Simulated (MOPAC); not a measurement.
Frequency calculation, with input and output: CH₅ClN₂Si₂ (part 1 of 3)

System: CH₅ClN₂Si₂.
Method: PM3, closed shell (MOPAC 23.2.5).

The geometry was optimised with PM3.

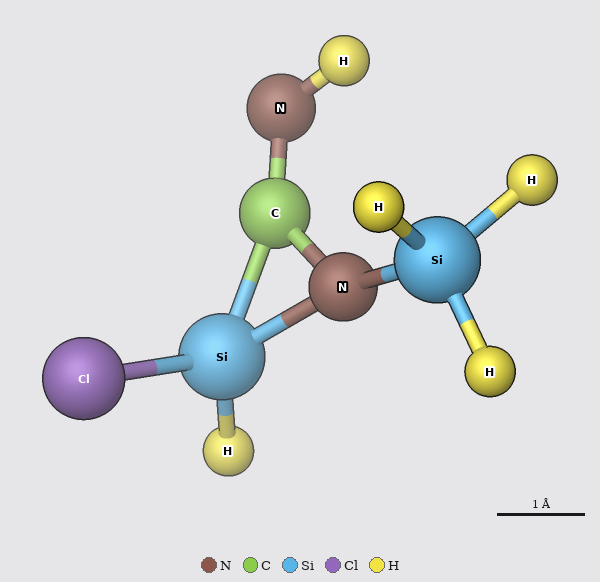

*The input geometry (ball-and-stick view, seen at a tilt).*

Bond lengths as drawn: Cl–Si 2.06 Å, C–N 1.27 to 1.42 Å, C–Si 1.78 Å, H–N 0.99 Å, H–Si 1.48 to 1.50 Å and N–Si 1.76 Å.

## Input (ch5cln2si2.mop)
```
FORCE THERMO(200,600,200) PM3 AUX(PRECISION=6) THREADS=1
job CH5ClN2Si2

N      1.152693 +1     0.317475 +1    -1.965900 +1
C      0.078168 +1     0.191105 +1    -1.299273 +1
N     -0.240279 +1    -0.292200 +1    -0.000673 +1
Si     0.691699 +1    -0.399540 +1     1.485640 +1
Si    -1.655292 +1     0.261514 +1    -0.881762 +1
Cl    -2.381161 +1     2.123433 +1    -0.392851 +1
H      2.009249 +1     0.087520 +1    -1.522966 +1
H      1.928031 +1    -1.222795 +1     1.281270 +1
H     -0.151529 +1    -1.061522 +1     2.532949 +1
H      1.120653 +1     0.939815 +1     2.006516 +1
H     -2.743005 +1    -0.638443 +1    -1.340300 +1
```

Hardware: 1 thread of Arm Neoverse V1, 24 GiB of memory available, shared host.

Launch command:
```bash
mopac ch5cln2si2.mop
```

## What the program printed
```
MOPAC v23.2.5
PM3 CALCULATION RESULTS

 *  PM3        - The PM3 Hamiltonian to be used
 *  FORCE      - FORCE CALCULATION SPECIFIED
 *  THREADS=1  - MULTI-THREADING NOT USED
 *  AUX        - OUTPUT AUXILIARY INFORMATION
 *  THERMO     - THERMODYNAMIC QUANTITIES TO BE CALCULATED
FORCE THERMO(200,600,200) PM3 AUX(PRECISION=6) THREADS=1
 job CH5ClN2Si2

   ATOM   CHEMICAL          X               Y               Z
  NUMBER   SYMBOL      (ANGSTROMS)     (ANGSTROMS)     (ANGSTROMS)

     1       N          1.15269300  *   0.31747500  *  -1.96590000  *
     2       C          0.07816800  *   0.19110500  *  -1.29927300  *
     3       N         -0.24027900  *  -0.29220000  *  -0.00067300  *
     4      Si          0.69169900  *  -0.39954000  *   1.48564000  *
     5      Si         -1.65529200  *   0.26151400  *  -0.88176200  *
     6      Cl         -2.38116100  *   2.12343300  *  -0.39285100  *
     7       H          2.00924900  *   0.08752000  *  -1.52296600  *
     8       H          1.92803100  *  -1.22279500  *   1.28127000  *
     9       H         -0.15152900  *  -1.06152200  *   2.53294900  *
    10       H          1.12065300  *   0.93981500  *   2.00651600  *
    11       H         -2.74300500  *  -0.63844300  *  -1.34030000  *

          CARTESIAN COORDINATES

    NO.       ATOM           X           Y           Z

     1         N          1.1527      0.3175     -1.9659
     2         C          0.0782      0.1911     -1.2993
     3         N         -0.2403     -0.2922     -0.0007
     4        Si          0.6917     -0.3995      1.4856
     5        Si         -1.6553      0.2615     -0.8818
     6        Cl         -2.3812      2.1234     -0.3929
     7         H          2.0092      0.0875     -1.5230
     8         H          1.9280     -1.2228      1.2813
     9         H         -0.1515     -1.0615      2.5329
    10         H          1.1207      0.9398      2.0065
    11         H         -2.7430     -0.6384     -1.3403

           Empirical Formula: C H5 N2 Si2 Cl  =    11 atoms

      MOLECULAR POINT GROUP   :   C1

      RHF CALCULATION, NO. OF DOUBLY OCCUPIED LEVELS = 17

          HEAT OF FORMATION =     -11.279684 KCALS/MOLE

          CARTESIAN COORDINATE DERIVATIVES

   NUMBER  ATOM         X            Y            Z

     1       N     -0.000790    -0.000002    -0.001683
     2       C      0.002071     0.000684    -0.000335
     3       N     -0.000882    -0.001194     0.001717
     4      Si     -0.006800     0.005828    -0.001253
     5      Si      0.000822     0.000803    -0.001344
     6      Cl     -0.000290     0.002377    -0.001300
     7       H     -0.000623     0.001357     0.001933
     8       H      0.014054    -0.010219     0.003699
     9       H     -0.005921    -0.000001    -0.000569
    10       H     -0.000419     0.000497    -0.001034
    11       H     -0.001222    -0.000130     0.000169

 DIPOLE           X         Y         Z       TOTAL
 POINT-CHG.     1.797     0.087    -1.809     2.552
 HYBRID        -0.206     1.431     0.288     1.474
 SUM            1.591     1.518    -1.522     2.674

          GRADIENT NORM =   0.02158

          MOLECULAR WEIGHT =  136.69

          ROTATIONAL CONSTANTS IN CM(-1)

          A =    0.08811866   B =    0.04049584   C =    0.03216146

           PRINCIPAL MOMENTS OF INERTIA IN UNITS OF 10**(-40)*GRAM-CM**2

          A =      317.6711   B =      691.2501   C =      870.3819

          ORIENTATION OF MOLECULE IN FORCE CALCULATION

    NO.       ATOM         X         Y         Z

     1          N      -2.4337   -0.2550   -0.5969
     2          C      -1.1629   -0.2550   -0.5969
     3          N      -0.1644    0.7571   -0.5969
     4         Si      -0.1621    2.4199   -0.0275
     5         Si       0.5148   -0.8627   -0.5897
     6         Cl       1.1999   -1.5720    1.2159
     7          H      -2.9028    0.6164   -0.5382
     8          H      -1.2328    3.2182   -0.7089
     9          H       1.1661    3.0348   -0.3499
    10          H      -0.3847    2.5334    1.4513
    11          H       1.2835   -1.4374   -1.7220

    FIRST DERIVATIVES WILL BE USED IN THE CALCULATION OF SECOND DERIVATIVES

          ESTIMATED TIME TO COMPLETE CALCULATION =        0.26 SECONDS

    FOR POINT-GROUP C1   THERE ARE   1 UNIQUE SYMMETRY FUNCTIONS.

 STEP:   1 TIME =     0.00 SECS, INTEGRAL =      0.00 TIME LEFT: 172799.99
 STEP:   2 TIME =     0.01 SECS, INTEGRAL =      0.01 TIME LEFT: 172799.98
 STEP:   3 TIME =     0.00 SECS, INTEGRAL =      0.02 TIME LEFT: 172799.98
 STEP:   4 TIME =     0.00 SECS, INTEGRAL =      0.02 TIME LEFT: 172799.98
 STEP:   5 TIME =     0.00 SECS, INTEGRAL =      0.02 TIME LEFT: 172799.97
 STEP:   6 TIME =     0.00 SECS, INTEGRAL =      0.03 TIME LEFT: 172799.97
 STEP:   7 TIME =     0.00 SECS, INTEGRAL =      0.03 TIME LEFT: 172799.96
 STEP:   8 TIME =     0.00 SECS, INTEGRAL =      0.04 TIME LEFT: 172799.96
 STEP:   9 TIME =     0.00 SECS, INTEGRAL =      0.04 TIME LEFT: 172799.96
 STEP:  10 TIME =     0.00 SECS, INTEGRAL =      0.04 TIME LEFT: 172799.95
 STEP:  11 TIME =     0.00 SECS, INTEGRAL =      0.05 TIME LEFT: 172799.95
 STEP:  12 TIME =     0.01 SECS, INTEGRAL =      0.05 TIME LEFT: 172799.94
 STEP:  13 TIME =     0.00 SECS, INTEGRAL =      0.06 TIME LEFT: 172799.94
 STEP:  14 TIME =     0.00 SECS, INTEGRAL =      0.06 TIME LEFT: 172799.93
 STEP:  15 TIME =     0.00 SECS, INTEGRAL =      0.07 TIME LEFT: 172799.93
 STEP:  16 TIME =     0.00 SECS, INTEGRAL =      0.07 TIME LEFT: 172799.93
 STEP:  17 TIME =     0.00 SECS, INTEGRAL =      0.07 TIME LEFT: 172799.92
 STEP:  18 TIME =     0.00 SECS, INTEGRAL =      0.08 TIME LEFT: 172799.92
 STEP:  19 TIME =     0.00 SECS, INTEGRAL =      0.08 TIME LEFT: 172799.91
 STEP:  20 TIME =     0.00 SECS, INTEGRAL =      0.09 TIME LEFT: 172799.91
 STEP:  21 TIME =     0.00 SECS, INTEGRAL =      0.09 TIME LEFT: 172799.91
 STEP:  22 TIME =     0.00 SECS, INTEGRAL =      0.09 TIME LEFT: 172799.90
 STEP:  23 TIME =     0.00 SECS, INTEGRAL =      0.10 TIME LEFT: 172799.90
 STEP:  24 TIME =     0.00 SECS, INTEGRAL =      0.10 TIME LEFT: 172799.89
 STEP:  25 TIME =     0.00 SECS, INTEGRAL =      0.11 TIME LEFT: 172799.89
 STEP:  26 TIME =     0.00 SECS, INTEGRAL =      0.11 TIME LEFT: 172799.89
 STEP:  27 TIME =     0.00 SECS, INTEGRAL =      0.11 TIME LEFT: 172799.88
 STEP:  28 TIME =     0.00 SECS, INTEGRAL =      0.12 TIME LEFT: 172799.88
 STEP:  29 TIME =     0.00 SECS, INTEGRAL =      0.12 TIME LEFT: 172799.88
 STEP:  30 TIME =     0.00 SECS, INTEGRAL =      0.12 TIME LEFT: 172799.88
 STEP:  31 TIME =     0.00 SECS, INTEGRAL =      0.12 TIME LEFT: 172799.87
 STEP:  32 TIME =     0.00 SECS, INTEGRAL =      0.13 TIME LEFT: 172799.87
 STEP:  33 TIME =     0.01 SECS, INTEGRAL =      0.14 TIME LEFT: 172799.86

(To convert to Hartree/Bohr^2, multiply by (10^(-21) x N x a0^2)/(4.184 x 627.51) =  0.0642)

           FORCE MATRIX IN MILLIDYNES/ANGSTROM

                  N  1       C  2       N  3      Si  4      Si  5      Cl  6
 ------------------------------------------------------------------------------
     N    1  16.252246
     C    2  11.828269  17.501052
     N    3   1.266640   5.098041  12.242962
    Si    4   0.104004   0.459501   4.041068   7.596163
    Si    5   0.340326   2.217692   4.423941   0.138315   7.352199
    Cl    6   0.036309   0.151532   0.151904   0.038918   1.078056   1.366555
     H    7   6.364960   0.833068   0.163817   0.042617   0.111188   0.013613
     H    8   0.012120   0.027621   0.239361   1.999754   0.018581   0.009240
     H    9   0.016863   0.045019   0.270275   2.010662   0.012867   0.005082
     H   10   0.019350   0.042719   0.241987   1.980577   0.023591   0.007019
     H   11   0.042598   0.115824   0.159215   0.026487   1.891136   0.165589

                  H  7       H  8       H  9       H 10       H 11
 ------------------------------------------------------------------
     H    7   6.553939
     H    8   0.003104   2.195768
     H    9   0.007837   0.180933   2.210891
     H   10   0.006499   0.186022   0.183366   2.179937
     H   11   0.012317   0.003263   0.003594   0.004688   2.034760

          HEAT OF FORMATION =     -11.279684 KCALS/MOLE

          ZERO POINT ENERGY      35.898 KCAL/MOL

           NORMAL COORDINATE ANALYSIS (Total motion = 1 Angstrom)

   Root No.       1         2         3         4         5         6         7         8

                 1 A       2 A       3 A       4 A       5 A       6 A       7 A       8 A

                   8.3      54.0     114.8     140.1     189.5     335.3     346.6     408.4

           1    0.0035   -0.0147    0.0568    0.0231    0.0223   -0.0479    0.0084    0.0005
           2    0.0013   -0.0066   -0.0638    0.1027    0.0297    0.0747   -0.0656    0.0114
           3   -0.0129   -0.0035    0.1612    0.0259   -0.0028    0.0172    0.0190   -0.0524
           4    0.0036   -0.0149    0.0561    0.0240    0.0229   -0.0437    0.0057    0.0007
           5    0.0004   -0.0138   -0.0149    0.0270   -0.0147   -0.0343    0.0596   -0.0201
           6   -0.0054   -0.0259    0.0083   -0.0043    0.0022   -0.0615   -0.0994    0.2030
           7    0.0034   -0.0110    0.0241    0.0557    0.0521   -0.0574    0.0290   -0.0190
           8    0.0009   -0.0123    0.0200   -0.0023   -0.0555   -0.0291    0.0380    0.0056
           9   -0.0012   -0.0965   -0.0688   -0.0551    0.1738    0.0259   -0.0060   -0.0185
          10    0.0001    0.0407   -0.0086   -0.0564   -0.0091   -0.0019    0.0022   -0.0031
          11   -0.0000   -0.0645    0.0017   -0.0185   -0.0029   -0.0341    0.0587    0.0014
          12    0.0017    0.0620   -0.0091    0.0006    0.0070   -0.0087    0.0160   -0.0000
          13    0.0036   -0.0200    0.0682   -0.0004    0.0063    0.0398   -0.0636    0.0181
          14    0.0009   -0.0191    0.0367   -0.0298   -0.0665    0.0388   -0.0334    0.0201
          15    0.0018   -0.0261   -0.0483    0.0029   -0.0667   -0.0409   -0.0903   -0.0890
          16   -0.0070   -0.0048   -0.1005    0.0131   -0.0346    0.0175    0.0368    0.0005
          17   -0.0018    0.0876   -0.0067   -0.0100    0.0687   -0.0145   -0.0285   -0.0146
          18    0.0048    0.0114   -0.0002    0.0082   -0.0184    0.0415    0.0822    0.0421
          19    0.0047   -0.0104    0.0292    0.0831    0.0599    0.0478   -0.0942    0.0113
          20    0.0023   -0.0033   -0.0830    0.1371    0.0432    0.1211   -0.1322    0.0329
          21   -0.0159   -0.0227    0.2226    0.0087    0.1105    0.1253    0.1540   -0.2861
          22   -0.2014    0.0587   -0.0159   -0.1011   -0.0389    0.0354   -0.0192   -0.0039
          23   -0.0763    0.0300    0.0035   -0.0790   -0.1193    0.0148    0.0335   -0.0013
          24    0.2297    0.1452    0.0044   -0.0014   -0.0859   -0.0080    0.0203   -0.0038
          25   -0.1111    0.0553   -0.0173   -0.0966   -0.0328    0.0318   -0.0159   -0.0058
          26    0.0969   -0.0729    0.0367    0.0958    0.0218   -0.1244    0.1046    0.0070
          27   -0.2729    0.1066    0.0232    0.0588   -0.0442   -0.0505    0.0359    0.0036
          28    0.3051    0.0559   -0.0269   -0.1090   -0.0291    0.0396   -0.0152   -0.0138
          29   -0.0216   -0.1935   -0.0464   -0.0858    0.1361    0.0101    0.0281   -0.0080
          30    0.0494    0.0741   -0.0084   -0.0020   -0.0064   -0.0063    0.0156   -0.0017
          31    0.0088   -0.0357    0.1122   -0.0359    0.0300    0.1586   -0.0255   -0.1757
          32    0.0015   -0.0805    0.0425   -0.0859   -0.0302    0.1324   -0.0631   -0.1137
          33    0.0051   -0.0048   -0.0186    0.0066   -0.0641   -0.0054   -0.0451   -0.1449

   Root No.       9        10        11        12        13        14        15        16

                 9 A      10 A      11 A      12 A      13 A      14 A      15 A      16 A

                 543.9     567.4     596.9     628.4     633.6     695.9     815.3     853.3

           1    0.0247    0.0148    0.0282   -0.0390   -0.0362    0.0100    0.0063   -0.0022
           2    0.0133    0.0073    0.0015    0.0077   -0.0070   -0.0009    0.0072   -0.0003
           3    0.0014   -0.0019    0.0005    0.0017    0.0019   -0.0067   -0.0787    0.0025
           4    0.0249    0.0133    0.0239   -0.0311   -0.0313    0.0059    0.0057   -0.0032
           5   -0.0547   -0.0064   -0.0151   -0.0408    0.0824    0.0013    0.0110   -0.0097
           6   -0.0195    0.0371    0.0003    0.0013    0.0078    0.0237    0.0601   -0.0021
           7   -0.0310   -0.0020   -0.0001   -0.0313    0.0226    0.0104   -0.0173    0.0130
           8    0.0015    0.0010    0.0139   -0.0126   -0.0009    0.0052    0.0082   -0.0076
           9   -0.0061   -0.0162   -0.0260   -0.0403   -0.0154    0.0171   -0.0280    0.0027
          10   -0.0188   -0.0118   -0.0024    0.0215   -0.0237   -0.0047    0.0010   -0.0036
          11    0.0316    0.0162   -0.0181    0.0460   -0.0038   -0.0113   -0.0054   -0.0277
          12    0.0076   -0.0038    0.0247    0.0253    0.0115   -0.0050   -0.0026   -0.0049
          13    0.0048   -0.0196   -0.0271    0.0305    0.0411   -0.0271    0.0044   -0.0043
          14   -0.0146   -0.0331    0.0118   -0.0342   -0.0253    0.0314   -0.0086    0.0071
          15    0.0028   -0.0056   -0.0009    0.0002    0.0003   -0.0177    0.0068   -0.0009
          16   -0.0012    0.0011    0.0013   -0.0005   -0.0010    0.0038   -0.0002    0.0002
          17   -0.0001    0.0019   -0.0006    0.0009    0.0006   -0.0033    0.0001   -0.0002
          18   -0.0016   -0.0006    0.0017   -0.0052   -0.0026   -0.0086   -0.0005    0.0004
          19    0.1080    0.0319    0.0519    0.0082   -0.1506   -0.0041   -0.0154   -0.0012
          20    0.0587    0.0205    0.0152    0.0360   -0.0681   -0.0114   -0.0560    0.0014
          21    0.0231   -0.0571   -0.0111   -0.0252   -0.0313    0.0251    0.6774   -0.0216
          22    0.0809    0.0452    0.0305   -0.0587    0.0899    0.0096    0.0051    0.1749
          23    0.1939    0.1471   -0.1323   -0.1190    0.0952    0.0100    0.0223    0.2712
          24    0.0550    0.0723   -0.1777   -0.0611   -0.0429    0.0021    0.0202    0.0599
          25    0.0622    0.0397   -0.0086   -0.0663    0.0431    0.0142   -0.0165   -0.1384
          26   -0.1471   -0.0748   -0.0932    0.2027   -0.1789   -0.0494    0.0286    0.3126
          27   -0.0287    0.0197   -0.1717   -0.0015   -0.0948   -0.0051   -0.0043    0.0685
          28    0.0986    0.0605    0.0093   -0.1018    0.1072    0.0208   -0.0217    0.0683
          29    0.0378   -0.0538    0.3003    0.1392    0.1436   -0.0371    0.0272    0.2196
          30    0.0240    0.0143   -0.0103   -0.0051    0.0135    0.0010   -0.0094   -0.0126
          31   -0.1264    0.3219    0.0183    0.1351    0.0235    0.3584   -0.0111   -0.0032
          32   -0.1666    0.3228    0.0741   -0.0643   -0.0722   -0.4295    0.0180    0.0005
          33   -0.0088    0.0426   -0.0018    0.0846    0.0117    0.4820   -0.0172    0.0036

   Root No.      17        18        19        20        21        22        23        24

                17 A      18 A      19 A      20 A      21 A      22 A      23 A      24 A

                 869.3     874.2     946.0    1152.5    1326.1    1868.3    1904.7    1924.1
```

The MOPAC run behind this (11 atoms in its input) took 0.16 s of wall time on one thread of Arm Neoverse V1. The machine was shared, so the time is rough.
